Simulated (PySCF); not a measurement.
**C6H11F: spin–spin coupling calculation**

C6H11F, computed with revPBE/pcSseg-0 indirect spin-spin coupling, non-relativistic, gas phase (PySCF 2.14.0).

The geometry comes from this level: GFN2-xTB.

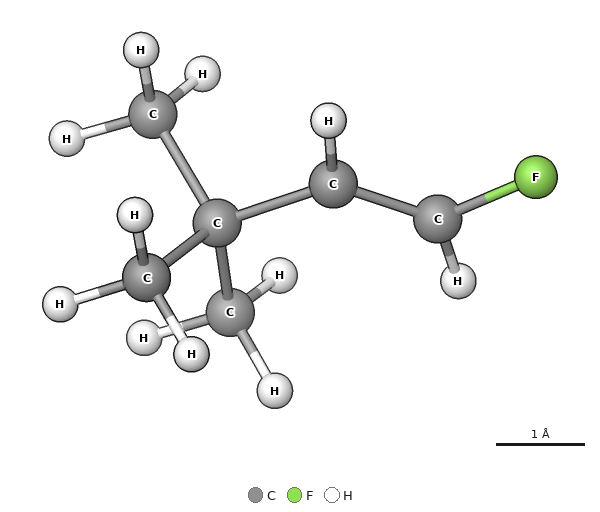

Fig. 1: The structure (ball-and-stick view, seen at a tilt). Bond lengths as drawn: C–C 1.32 to 1.53 Å, C–F 1.35 Å and C–H 1.08 to 1.09 Å.

### Input file
```
{"job": {"kind": "j", "xc": "revPBE", "basis": "pcSseg-0"}, "charge": 0, "multiplicity": 1}
C     -0.357716    -0.275981     1.431460
C     -0.264322     0.022013    -0.064658
C     -0.916026     1.380205    -0.356476
C     -0.995041    -1.074749    -0.850419
C      1.156467     0.074860    -0.554139
C      2.243543    -0.107501     0.167239
F      3.469482    -0.034204    -0.392768
H      0.091276    -1.238762     1.661669
H     -1.401285    -0.304913     1.736246
H      0.144684     0.494713     2.010443
H     -1.958932     1.371802    -0.048028
H     -0.401653     2.171030     0.185064
H     -0.873555     1.607614    -1.419193
H     -0.534747    -2.042626    -0.665543
H     -0.956221    -0.874245    -1.918539
H     -2.038191    -1.124283    -0.546996
H      1.274403     0.284100    -1.609004
H      2.309073    -0.322756     1.221986
```

The first line tells a small driver script what to run in PySCF; the rest is the geometry in Å.

Hardware: 1 CPU thread, shared host.

Run as:
```bash
OMP_NUM_THREADS=1 python <driver script> task.json out
```

### Output
```
coarse grid: 14424 points
cycle   1  E = -334.2083857618  dE =  4.184e-01  |g| = 5.988e-01  |ddm| = 4.033e+00
cycle   2  E = -334.0526362330  dE =  1.557e-01  |g| = 9.916e-01  |ddm| = 1.864e+00
cycle   3  E = -334.2855839558  dE = -2.329e-01  |g| = 1.959e-01  |ddm| = 1.231e+00
cycle   4  E = -334.2957603822  dE = -1.018e-02  |g| = 4.839e-02  |ddm| = 2.870e-01
cycle   5  E = -334.2961855981  dE = -4.252e-04  |g| = 2.331e-02  |ddm| = 7.367e-02
cycle   6  E = -334.2963028462  dE = -1.172e-04  |g| = 4.125e-03  |ddm| = 3.050e-02
cycle   7  E = -334.2963062093  dE = -3.363e-06  |g| = 9.072e-04  |ddm| = 5.722e-03
final grid: 137944 points
cycle   8  E = -334.2344840481  dE = -7.377e-05  |g| = 1.037e-02  |ddm| = 5.512e-02
cycle   9  E = -334.2344604624  dE =  2.359e-05  |g| = 1.417e-02  |ddm| = 2.821e-02
cycle  10  E = -334.2345096526  dE = -4.919e-05  |g| = 1.309e-03  |ddm| = 1.745e-02
cycle  11  E = -334.2345099925  dE = -3.399e-07  |g| = 6.136e-04  |ddm| = 2.045e-03
cycle  12  E = -334.2345100793  dE = -8.678e-08  |g| = 2.198e-04  |ddm| = 1.087e-03
cycle  13  E = -334.2345100917  dE = -1.239e-08  |g| = 3.116e-05  |ddm| = 2.955e-04
cycle  14  E = -334.2345100919  dE = -1.955e-10  |g| = 1.409e-05  |ddm| = 4.615e-05
```

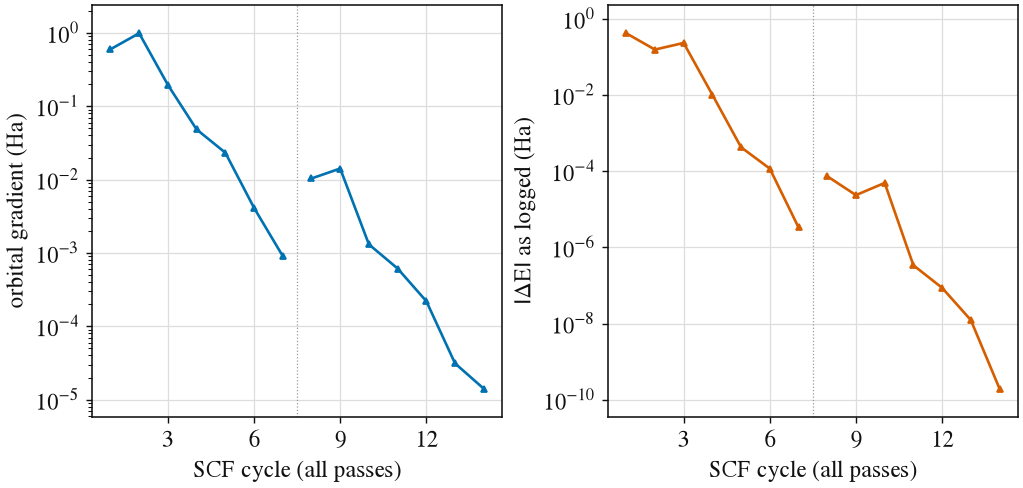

Fig. 2: Convergence of the self-consistent field: orbital gradient and size of the energy change against the SCF cycle. The dotted line marks the change from a coarse to the final integration grid. The first 7 cycles use a coarse grid, the final grid takes over at cycle 8, and the field converges after 14 cycles in all.

```
converged SCF energy = -334.2345100919

Indirect spin-spin couplings (Hz)
  i      j    bonds     total        FC       PSO       DSO        SD
  0 C    1 C    1     61.731    61.906    -0.438     0.262         -
  0 C    2 C    2     -0.461    -0.329    -0.149     0.018         -
  0 C    3 C    2     -0.451    -0.319    -0.149     0.018         -
  0 C    4 C    2     -2.288    -2.154    -0.166     0.031         -
  0 C    5 C    3      7.394     7.392    -0.052     0.054         -
  0 C    6 F    4     -1.828    -1.364    -0.216    -0.188    -0.060
  0 C    7 H    1    128.114   125.818     1.407     0.888         -
  0 C    8 H    1    130.491   128.235     1.390     0.865         -
  0 C    9 H    1    128.106   125.811     1.407     0.888         -
  0 C   10 H    3      2.213     2.186    -0.028     0.056         -
  0 C   11 H    3      2.183     2.147    -0.018     0.054         -
  0 C   12 H    3      8.452     8.697     0.183    -0.428         -
  0 C   13 H    3      2.157     2.121    -0.017     0.053         -
  0 C   14 H    3      8.452     8.697     0.183    -0.428         -
  0 C   15 H    3      2.237     2.209    -0.028     0.057         -
  0 C   16 H    3      5.039     5.283     0.180    -0.424         -
  0 C   17 H    4      0.326     0.088    -0.100     0.337         -
  1 C    2 C    1     60.225    60.314    -0.347     0.258         -
  1 C    3 C    1     60.212    60.300    -0.347     0.258         -
  1 C    4 C    1     78.294    79.173    -1.190     0.310         -
  1 C    5 C    2      5.001     5.086    -0.112     0.027         -
  1 C    6 F    3      7.583    10.123    -3.288    -0.230     0.978
  1 C    7 H    2     -5.655    -5.776     0.077     0.044         -
  1 C    8 H    2     -5.759    -5.890     0.088     0.043         -
  1 C    9 H    2     -5.648    -5.770     0.078     0.044         -
  1 C   10 H    2     -5.292    -5.420     0.096     0.032         -
  1 C   11 H    2     -5.620    -5.747     0.089     0.038         -
  1 C   12 H    2     -5.344    -5.452     0.083     0.026         -
  1 C   13 H    2     -5.638    -5.766     0.089     0.039         -
  1 C   14 H    2     -5.350    -5.458     0.083     0.026         -
  1 C   15 H    2     -5.295    -5.423     0.096     0.032         -
  1 C   16 H    2     -1.525    -1.526    -0.003     0.004         -
  1 C   17 H    3      2.612     2.581    -0.030     0.061         -
  2 C    3 C    2     -1.321    -1.190    -0.146     0.015         -
  2 C    4 C    2     -3.941    -3.854    -0.137     0.050         -
  2 C    5 C    3      6.198     6.118     0.110    -0.030         -
  2 C    6 F    4      7.956     7.816     0.483    -0.173    -0.170
  2 C    7 H    3      8.406     8.649     0.182    -0.426         -
  2 C    8 H    3      2.382     2.359    -0.029     0.052         -
  2 C    9 H    3      1.882     1.861    -0.040     0.061         -
  2 C   10 H    1    128.562   126.345     1.371     0.846         -
  2 C   11 H    1    130.626   128.451     1.328     0.847         -
  2 C   12 H    1    130.057   127.855     1.353     0.849         -
  2 C   13 H    3      8.604     8.848     0.186    -0.430         -
  2 C   14 H    3      2.223     2.189    -0.015     0.049         -
  2 C   15 H    3      2.180     2.163    -0.023     0.040         -
  2 C   16 H    3      2.944     2.881    -0.008     0.072         -
  2 C   17 H    4     -1.375    -1.303     0.101    -0.174         -
  3 C    4 C    2     -3.972    -3.885    -0.137     0.050         -
  3 C    5 C    3      6.184     6.104     0.110    -0.030         -
  3 C    6 F    4      7.980     7.835     0.484    -0.173    -0.167
  3 C    7 H    3      1.864     1.843    -0.039     0.060         -
  3 C    8 H    3      2.400     2.376    -0.029     0.053         -
  3 C    9 H    3      8.397     8.640     0.182    -0.426         -
  3 C   10 H    3      2.198     2.180    -0.023     0.041         -
  3 C   11 H    3      8.595     8.839     0.186    -0.430         -
  3 C   12 H    3      2.203     2.169    -0.015     0.048         -
  3 C   13 H    1    130.590   128.414     1.329     0.847         -
  3 C   14 H    1    130.081   127.879     1.353     0.849         -
  3 C   15 H    1    128.596   126.379     1.371     0.846         -
  3 C   16 H    3      2.936     2.873    -0.008     0.071         -
  3 C   17 H    4     -1.380    -1.308     0.101    -0.173         -
  4 C    5 C    1    184.164   192.194    -8.305     0.275         -
  4 C    6 F    2     40.254    54.733   -26.694    -0.155    12.369
  4 C    7 H    3      1.470     1.561    -0.172     0.081         -
  4 C    8 H    3      7.610     7.875     0.115    -0.380         -
  4 C    9 H    3      1.470     1.560    -0.171     0.081         -
  4 C   10 H    3      7.996     8.200     0.163    -0.366         -
  4 C   11 H    3      1.928     1.788    -0.023     0.163         -
  4 C   12 H    3      2.745     2.653    -0.084     0.176         -
  4 C   13 H    3      1.947     1.806    -0.024     0.165         -
  4 C   14 H    3      2.713     2.622    -0.084     0.175         -
  4 C   15 H    3      7.979     8.182     0.163    -0.366         -
  4 C   16 H    1    162.666   160.625     0.849     1.192         -
  4 C   17 H    2      8.866    10.296    -1.033    -0.397         -
  5 C    6 F    1   -495.389  -486.757   -10.639     0.914     1.094
  5 C    7 H    4      0.477     0.330    -0.148     0.295         -
  5 C    8 H    4      1.199     1.372     0.089    -0.261         -
  5 C    9 H    4      0.471     0.326    -0.148     0.293         -
  5 C   10 H    4      2.051     2.184     0.156    -0.289         -
  5 C   11 H    4     -0.193    -0.228    -0.015     0.050         -
  5 C   13 H    4     -0.189    -0.225    -0.015     0.052         -
  5 C   15 H    4      2.039     2.171     0.156    -0.288         -
  5 C   16 H    2    -11.668    -9.980    -1.445    -0.243         -
  5 C   17 H    1    195.998   194.753     0.034     1.211         -
  6 F    7 H    5     -0.325     0.137     0.023    -0.524     0.039
  6 F    8 H    5     -0.984    -0.280     0.461    -1.120    -0.045
  6 F    9 H    5     -0.329     0.132     0.026    -0.524     0.037
  6 F   10 H    5      3.182     3.479     0.786    -1.011    -0.073
  6 F   11 H    5      0.999     0.108     0.730    -0.370     0.531
  6 F   12 H    5     -0.434    -0.100     0.422    -0.513    -0.244
  6 F   13 H    5      1.007     0.111     0.730    -0.368     0.534
  6 F   14 H    5     -0.437    -0.104     0.424    -0.514    -0.242
  6 F   15 H    5      3.178     3.475     0.786    -1.011    -0.073
  6 F   16 H    3     12.879    19.162    -5.192     0.072    -1.163
  6 F   17 H    2     84.249    85.015     2.728    -1.222    -2.272
  7 H    8 H    2    -12.734   -11.612     0.913    -2.035         -
  7 H    9 H    2    -12.179   -11.087     0.930    -2.022         -
  7 H   10 H    4     -0.791     0.039     0.636    -1.466         -
  7 H   11 H    4     -0.846    -0.022     0.645    -1.469         -
  7 H   12 H    4      1.234     2.203     0.841    -1.810         -
  7 H   13 H    4      0.563    -0.165    -0.746     1.475         -
  7 H   14 H    4     -0.818     0.031     0.622    -1.471         -
  7 H   15 H    4     -0.375    -0.090     0.082    -0.367         -
  7 H   16 H    4     -1.071    -0.219     0.643    -1.495         -
  7 H   17 H    5      0.981    -0.183    -0.909     2.073         -
  8 H    9 H    2    -12.747   -11.626     0.913    -2.034         -
  8 H   10 H    4      0.546    -0.184    -0.738     1.468         -
  8 H   11 H    4     -0.457    -0.140     0.125    -0.441         -
  8 H   12 H    4     -0.822     0.016     0.639    -1.478         -
  8 H   13 H    4     -0.460    -0.142     0.125    -0.443         -
  8 H   14 H    4     -0.820     0.018     0.639    -1.476         -
  8 H   15 H    4      0.546    -0.188    -0.741     1.476         -
  8 H   17 H    5     -0.552    -0.072     0.411    -0.891         -
  9 H   10 H    4     -0.374    -0.088     0.083    -0.369         -
  9 H   11 H    4      0.568    -0.163    -0.749     1.481         -
  9 H   12 H    4     -0.812     0.036     0.621    -1.469         -
  9 H   13 H    4     -0.853    -0.028     0.646    -1.471         -
  9 H   14 H    4      1.232     2.201     0.841    -1.810         -
  9 H   15 H    4     -0.786     0.043     0.635    -1.464         -
  9 H   16 H    4     -1.070    -0.218     0.642    -1.493         -
  9 H   17 H    5      0.979    -0.176    -0.903     2.058         -
 10 H   11 H    2    -12.461   -11.278     0.939    -2.122         -
 10 H   12 H    2    -12.547   -11.369     0.938    -2.116         -
 10 H   13 H    4     -0.870    -0.029     0.655    -1.497         -
 10 H   14 H    4     -0.443    -0.136     0.128    -0.436         -
 10 H   15 H    4      0.479    -0.201    -0.695     1.375         -
 10 H   16 H    4     -0.580     0.189     0.645    -1.415         -
 10 H   17 H    5     -0.831    -0.304     0.476    -1.003         -
 11 H   12 H    2    -12.656   -11.488     0.927    -2.095         -
 11 H   13 H    4      1.167     2.120     0.860    -1.812         -
 11 H   14 H    4     -0.821     0.005     0.653    -1.479         -
 11 H   15 H    4     -0.872    -0.032     0.654    -1.495         -
 11 H   16 H    4     -0.284    -0.089     0.123    -0.317         -
 12 H   13 H    4     -0.825     0.000     0.652    -1.477         -
 12 H   14 H    4      0.562    -0.166    -0.707     1.436         -
 12 H   15 H    4     -0.449    -0.137     0.134    -0.446         -
 12 H   16 H    4      0.687    -0.161    -0.725     1.573         -
 12 H   17 H    5     -0.618     0.025     0.507    -1.151         -
 13 H   14 H    2    -12.659   -11.490     0.927    -2.095         -
 13 H   15 H    2    -12.454   -11.270     0.940    -2.123         -
 13 H   16 H    4     -0.283    -0.090     0.121    -0.314         -
 14 H   15 H    2    -12.534   -11.354     0.940    -2.120         -
 14 H   16 H    4      0.687    -0.158    -0.722     1.567         -
 14 H   17 H    5     -0.617     0.026     0.508    -1.151         -
 15 H   16 H    4     -0.583     0.188     0.647    -1.417         -
 15 H   17 H    5     -0.830    -0.304     0.475    -1.001         -
 16 H   17 H    3      5.369     7.607     0.784    -3.022         -
```

### Key numbers

| quantity | value |
| --- | --- |
| outcome | converged |
| total energy | −334.234510 hartree |
| HOMO | −5.88 eV |
| LUMO | −0.15 eV |
| dipole moment | 1.72 D |
| wall time | 14 s |
| peak memory | 0.47 GiB |

### Notes

Settings chosen away from the usual ones: revPBE/pcSseg-0.

Hardware used: one thread of Arm Neoverse V1. The machine was shared with other jobs.
